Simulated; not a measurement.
## Two runs on C$_{4}$H$_{11}$NSi

System: C$_{4}$H$_{11}$NSi.
Method of run 1: RKS SPW92 (LDA)/def2-TZVPP.

The geometry comes from this level: PBE0-D4/def2-TZVP. Text and figures count atoms from 1; the logs count them from 0 in places.

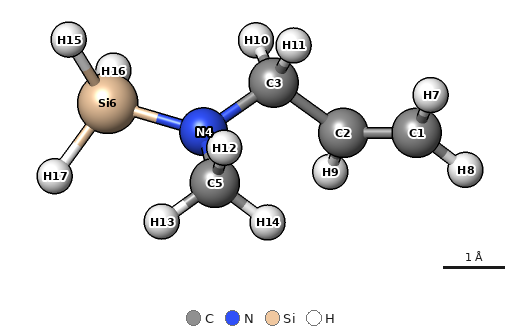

Figure 1. The structure as given in the input (ball-and-stick view, seen at a tilt; atoms are numbered from 1 in the order of the input). Bond lengths as drawn: C–C 1.32 to 1.50 Å, C–H 1.08 to 1.10 Å, C–N 1.45 Å, H–Si 1.49 to 1.50 Å and N–Si 1.72 Å.

The input, run 1:
```yaml
crystal:
  periodic: [false, false, false]
  atoms:
    - {symbol: C, position_ang: [-0.635660, -0.716522, -2.609939]}
    - {symbol: C, position_ang: [-0.447102, 0.204219, -1.676612]}
    - {symbol: C, position_ang: [0.620215, 0.144456, -0.628550]}
    - {symbol: N, position_ang: [0.076557, 0.211676, 0.713728]}
    - {symbol: C, position_ang: [-0.697797, -0.946030, 1.101246]}
    - {symbol: Si, position_ang: [0.798119, 1.212887, 1.909372]}
    - {symbol: H, position_ang: [-0.005362, -1.599335, -2.665501]}
    - {symbol: H, position_ang: [-1.416621, -0.621921, -3.355588]}
    - {symbol: H, position_ang: [-1.097731, 1.075257, -1.630259]}
    - {symbol: H, position_ang: [1.297802, 0.994931, -0.768646]}
    - {symbol: H, position_ang: [1.221547, -0.766930, -0.774378]}
    - {symbol: H, position_ang: [-0.090218, -1.862542, 1.145925]}
    - {symbol: H, position_ang: [-1.142279, -0.788717, 2.086386]}
    - {symbol: H, position_ang: [-1.512443, -1.123770, 0.392165]}
    - {symbol: H, position_ang: [2.014365, 0.640608, 2.568204]}
    - {symbol: H, position_ang: [1.203574, 2.484088, 1.253971]}
    - {symbol: H, position_ang: [-0.205962, 1.457346, 2.978378]}
basis:
  gaussian: {orbitals: def2-TZVPP}
hamiltonian: {xc: lda}
output: {orbitals: {seedname: orbitals}}
```

Launched with:
```bash
dft run in.yaml --threads 4 --pin off --events-out ev --progress --plain --max-ram 11315MiB
```

Hardware: 4 threads of Arm Neoverse V1, 23 GiB of memory available, shared host.

Output (run 1):
```
Functional definition: SPW92
  exchange = slater_x
  correlation = pw_c
1812 factors; their error is unknown
mean field evaluation 1: about -13592.2545 eV, gradient 9.1e1 eV
mean field evaluation 2: about -13522.6761 eV, gradient 1.8e2 eV
mean field evaluation 4: about -13610.9468 eV, gradient 2.2e1 eV
mean field evaluation 8: about -13612.0323 eV, gradient 1.6e-1 eV
mean field evaluation 16: about -13611.9804 eV, gradient 4.9e-4 eV
mean field -13611.98036534 eV, -500.2310518944 hartree, gradient 3.6e-5 eV, S^2 0.000000; 0 other end points of the search recorded, 0 dependent functions left out
reference -13611.98041541 eV, -500.2310537348 hartree; 28, 28 occupied and 323, 323 virtual orbitals, 1812 factors
Total energy: -13611.98041541 eV, -500.2310537348 hartree
```

The input of run 2 differs as follows (lines with − go, lines with + come):
```diff
-hamiltonian: {xc: lda}
+hamiltonian: {xc: pbe0, dispersion: d4}
```

What does this change do to the results?

The total energies belong to different models, so their difference says nothing on which is more stable or more accurate. The HOMO goes from −5.30 to −6.49 eV. The LUMO goes from −1.27 to 0.00 eV. On the same kind of shared host run 2 took about 2.6 times as long.

Output (run 2):
```
Functional definition: PBE0
  parameter a = 0.25
  parameter kappa = 0.804
  parameter beta = 0.06672455060314922
  exchange = (1 - a)*pbe_x(kappa = kappa, mu = beta*pi^2/3) + a*exact_x
  correlation = pbe_c(beta = beta)
1815 factors; their error is unknown
mean field evaluation 1: about -13675.7120 eV, gradient 6.8e1 eV
mean field evaluation 2: about -13665.2291 eV, gradient 9.4e1 eV
mean field evaluation 4: about -13686.3744 eV, gradient 5.8e0 eV
mean field evaluation 8: about -13686.4459 eV, gradient 1.7e-1 eV
mean field evaluation 16: about -13686.4545 eV, gradient 2.1e-4 eV
mean field -13686.45446071 eV, -502.9679244190 hartree, gradient 5.0e-5 eV, S^2 0.000000; 0 other end points of the search recorded, 0 dependent functions left out
reference -13686.45450062 eV, -502.9679258857 hartree; 28, 28 occupied and 323, 323 virtual orbitals, 1815 factors
Total energy: -13686.78612005 eV, -502.9801126749 hartree
```

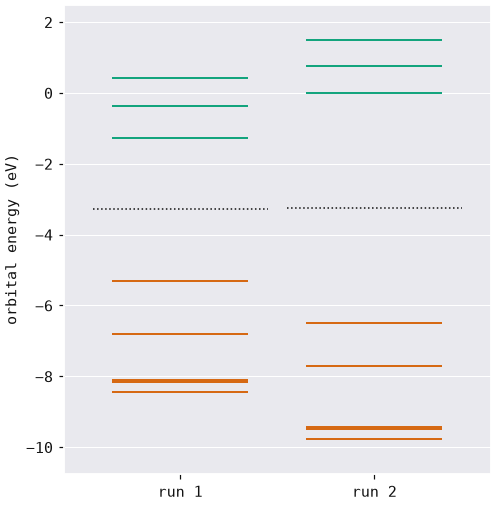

Figure 2. The five highest filled and three lowest empty orbital energies of the two runs; the dotted lines part filled from empty levels. The HOMO–LUMO gap is 4.02 eV in run 1 and 6.50 eV in run 2.

The two runs side by side:

| quantity | run 1 | run 2 |
| --- | --- | --- |
| outcome | converged | converged |
| total energy (hartree) | −500.231054 | −502.980113 |
| HOMO (eV) | −5.30 | −6.49 |
| LUMO (eV) | −1.27 | 0.00 |
| basis functions | 351 | 351 |
| wall time (shared host) | 2.9 s | 7.5 s |
